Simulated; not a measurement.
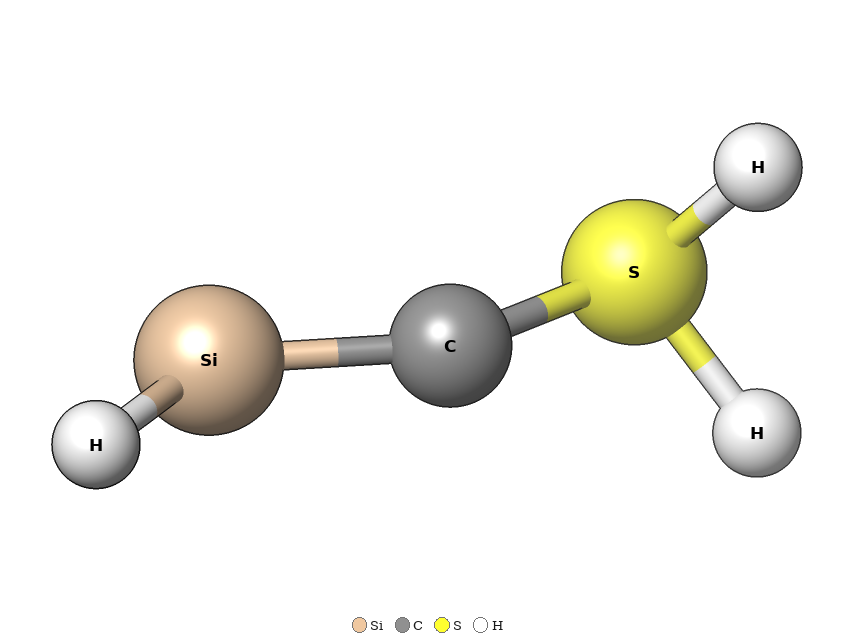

Charge +1, singlet. The computed structure is the end point of a PBE0-D4/def2-TZVP optimisation. No frequency run is at hand to confirm it as a minimum. Method: RKS PBE0-D4/def2-TZVPP.

What does the calculation give?

The species is CH₃SSi⁺.
- HOMO energy (Kohn–Sham orbital): −12.55 eV
- LUMO energy (Kohn–Sham orbital): −8.40 eV
- HOMO–LUMO gap: 4.15 eV

Time and hardware: the PBE0-D4/def2-TZVPP run behind this (6 atoms in its input) took 1.4 s of wall time on 2 threads of Arm Neoverse V2. The host was shared with other jobs. The program was a development build.
